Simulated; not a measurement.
# Ag(111) / 4 layers Al(111) / Ag(111): conductance against the span of the density's k-mesh, part 2 of 2

A convergence study of Ag(111) / 4 layers Al(111) / Ag(111) over the span of the density's k-mesh.

unnamed code; plane-wave DFT, PBE, PAW files; ballistic transport by layer matching (Landauer), zero bias.

So far, junction conductance per cell (G₀): step 4 (rung 3) 0.698; step 5 (k-mesh 11×11×1) 0.694; step 6 (k-mesh 16×16×1) 0.693. Also lead conductance per cell (G₀): 0.806 in steps 4, 5 and 6.

## 7. Rung 6

This rung of a ladder sets the span of the density's k-mesh to 60 Å.

Input file input.yaml:

```yaml
crystal:
  lattice:
    - [2.8893797293, 0.0, 0.0]
    - [-1.4446898646, 2.5022762467, 0.0]
    - [0.0, 0.0, 28.0476291493]
  atoms:
    - { symbol: Ag, position: [0.0, 0.0, 0.0420564722] }
    - { symbol: Ag, position: [0.3333333333, 0.6666666667, 0.1261694165] }
    - { symbol: Ag, position: [0.6666666667, 0.3333333333, 0.2102823609] }
    - { symbol: Ag, position: [0.0, 0.0, 0.2943953052] }
    - { symbol: Al, position: [0.3333333333, 0.6666666667, 0.3773388331] }
    - { symbol: Al, position: [0.6666666667, 0.3333333333, 0.4591129444] }
    - { symbol: Al, position: [0.0, 0.0, 0.5408870556] }
    - { symbol: Al, position: [0.3333333333, 0.6666666667, 0.6226611669] }
    - { symbol: Ag, position: [0.6666666667, 0.3333333333, 0.7056046948] }
    - { symbol: Ag, position: [0.0, 0.0, 0.7897176391] }
    - { symbol: Ag, position: [0.3333333333, 0.6666666667, 0.8738305835] }
    - { symbol: Ag, position: [0.6666666667, 0.3333333333, 0.9579435278] }
kpoints:
  mp_grid: { grid: [24, 24, 1] }
hamiltonian:
  xc: pbe
scf:
  occupations: { method: fermi_dirac, width: 0.1 }
output:
  transmission:
    leads: [[0, 1]]
    kmesh: [18, 18]
    e_range: [-0.27, 0.27]
    de: 0.036
```

On the command line:

```
$ dft run input.yaml --threads 4 --pin off --max-ram 8192MiB --backend cpu --events-out ev --progress --plain --runs-dir out
```

Numbers of over 12 decimals in the logs are rounded to 6 here.

What it wrote:

```text
[...]
Crystal: 12 atoms, lattice volume = 202.785 Å³
Basis set: ecut = 420 eV, 3957 PW (Γ)
Bands: 99, of which v1, the nominal top of the filled ones, is band 82 counted from 1 (81 counted from 0)
Symmetry: 12 space group operations
[...]
k-points: 61 of 576
[...]
--- Transmission ---
  basis      : 61 plane waves across, 35 finite elements along
  points     : 37, standing for a mesh of 18 x 18
[...]
filled         : 18.6 meV over the level at which it is neutral
    channels       : 8.055556e-1 a spin
[...]
slowest decay  : 0.0709 /Å at (0.0556, 0.0000)
  junction   : crystal 0 to crystal 0, 0.70 to 26.39 Å
    transmission   : 6.931483e-1 a spin
[...]
resistance     : 1.8641e-4 Ω µm² beyond half of each lead's own
[key lines of the parts left out:]
SCF converged after 9 iterations
Free energy (F): -62874.562037 eV
Fermi energy:    14.331590 eV
```

Run time: 21 s. Hardware: 4 threads of Intel Xeon Platinum 8488C (Sapphire Rapids), shared host; peak memory 1.2 GiB.

Numbers from this step:

| Quantity | Value |
| --- | --- |
| free energy | -62874.5620 eV |
| energy at zero smearing | -62874.5056 eV |
| Fermi energy | 14.33 eV |
| step of the lead's potential | 3.4 meV |
| ballistic conductance of the lead | 8.63e14 S/m² |
| lead conductance per cell | 0.8056 G₀ |
| conductance of the junction | 7.44e14 S/m² |
| junction conductance per cell | 0.6939 G₀ |
| estimated errors of the junction's conductance | 0, 0, 8.6, 0.2, 0.1 % (energy step, band edges, k-mesh, leads' steps, distance from neutral) |
| area resistance that the stack adds (contact term taken off, spin by spin) | 0.1864 fΩ m² |

Per spin. The transmission, zone mean by energy, zero at the Fermi level:

| energy (eV) | transmission, zone mean |
| --- | --- |
| -0.270 | 0.739 |
| -0.234 | 0.731 |
| -0.198 | 0.718 |
| -0.162 | 0.704 |
| -0.126 | 0.701 |
| -0.090 | 0.699 |
| -0.054 | 0.696 |
| -0.018 | 0.695 |
| 0.018 | 0.693 |
| 0.054 | 0.692 |
| 0.090 | 0.689 |
| 0.126 | 0.686 |
| 0.162 | 0.680 |
| 0.198 | 0.674 |
| 0.234 | 0.668 |
| 0.270 | 0.664 |

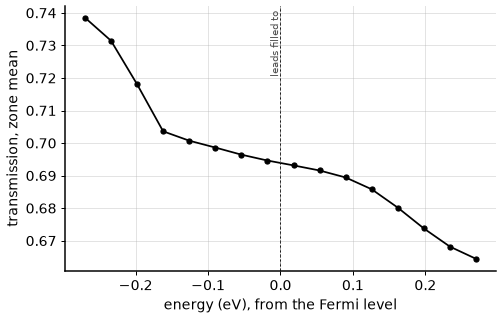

Transmission, zone mean, plotted against energy.

The conductance of the junction is 7.4e14 S/m², 0.11 % over the 7.4e14 S/m² of the last finished run, within the error estimates, leads' steps apart, of 8.5 and 8.6 %.

## 8. Cost and result by level

Times are for 4 threads of Intel Xeon Platinum 8488C (Sapphire Rapids), shared host. The series side by side:

| no. | rung (Å) | conductance of the junction (S/m²) | area resistance that the stack adds (contact term taken off, spin by spin) (fΩ m²) | time | memory (GiB) |
| --- | --- | --- | --- | --- | --- |
| 1 | 18 | 7.48e14 | 0.1789 | 11 s | 0.76 |
| 2 | 27 | 7.43e14 | 0.1866 | 11 s | 0.82 |
| 3 | 40 | 7.43e14 | 0.1883 | 15 s | 0.96 |
| 4 | 60 | 7.44e14 | 0.1864 | 21 s | 1.2 |

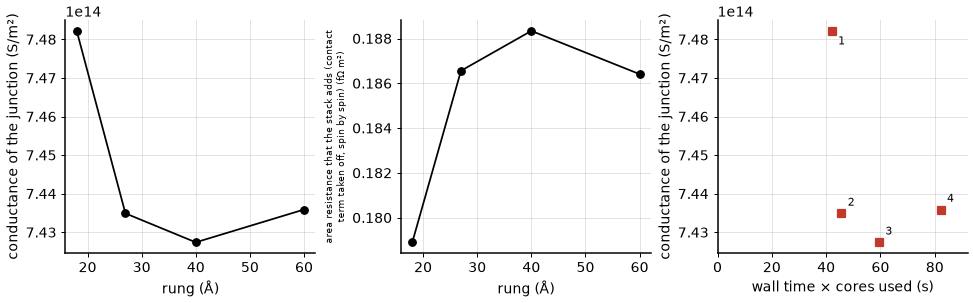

The series as plots; the last panel sets the first result against cost, with the runs numbered as in the table.

The runs together. Transmission, zone mean against energy, zero at the Fermi level:

| energy (eV) | 18 | 27 | 40 | 60 |
| --- | --- | --- | --- | --- |
| -0.270 | 0.741 | 0.732 | 0.735 | 0.739 |
| -0.234 | 0.739 | 0.720 | 0.730 | 0.731 |
| -0.198 | 0.735 | 0.707 | 0.719 | 0.718 |
| -0.162 | 0.729 | 0.703 | 0.706 | 0.704 |
| -0.126 | 0.717 | 0.701 | 0.700 | 0.701 |
| -0.090 | 0.705 | 0.699 | 0.697 | 0.699 |
| -0.054 | 0.702 | 0.696 | 0.695 | 0.696 |
| -0.018 | 0.699 | 0.695 | 0.694 | 0.695 |
| 0.018 | 0.697 | 0.693 | 0.692 | 0.693 |
| 0.054 | 0.695 | 0.691 | 0.691 | 0.692 |
| 0.090 | 0.693 | 0.688 | 0.689 | 0.689 |
| 0.126 | 0.691 | 0.682 | 0.686 | 0.686 |
| 0.162 | 0.688 | 0.675 | 0.681 | 0.680 |
| 0.198 | 0.683 | 0.668 | 0.675 | 0.674 |
| 0.234 | 0.677 | 0.664 | 0.670 | 0.668 |
| 0.270 | 0.671 | 0.663 | 0.666 | 0.664 |

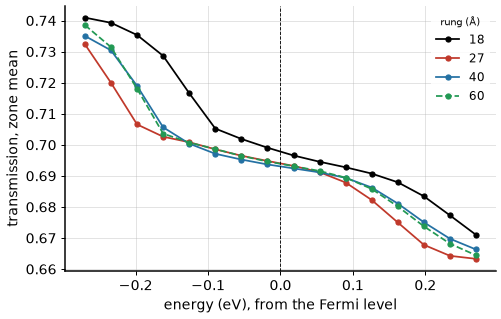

Transmission, zone mean against energy.

## 9. Summary of results

- conductance, span of the density's k-mesh 18: 0.7482×10¹⁵ S/m²
- conductance, span of the density's k-mesh 27: 0.7435×10¹⁵ S/m²
- conductance, span of the density's k-mesh 40: 0.7427×10¹⁵ S/m²
- conductance, span of the density's k-mesh 60: 0.7436×10¹⁵ S/m²

**Reading.** Over the ladder the conductance spans 7.2 %. Distance from the last rung (60, 21 s): 8: 2.9 % in 9.6 s; 12: 4.0 % in 9.1 s; 18: 0.62 % in 11 s; 27: 0.013 % in 11 s; 40: 0.11 % in 15 s. From 18 on, every rung lies within 2 % of the last, at 51 % of its time. The area resistance, a difference of two terms and so more sensitive, spans 0.179 to 0.188 fΩ m² over the rungs at advised settings. The last rung is a reference, not a proven limit, and errors from the settings that all rungs share don't show in this ladder. Among the rungs at advised settings, the program's error estimate for the conductance, leads' steps apart, is near 8.6 %. Al(111) is stretched by 0.94 % in plane to fit Ag(111), at its own atomic volume.

[Logs are printed without paths, hosts, clocks, repeated set-up lines and the standing remarks that a program may print on its own settings, such as how far it seeks lower states.]

[Hosts, paths, dates, database ids (printed as entryN), source tags and the programs' standing remarks are cut or masked in the printed files.]
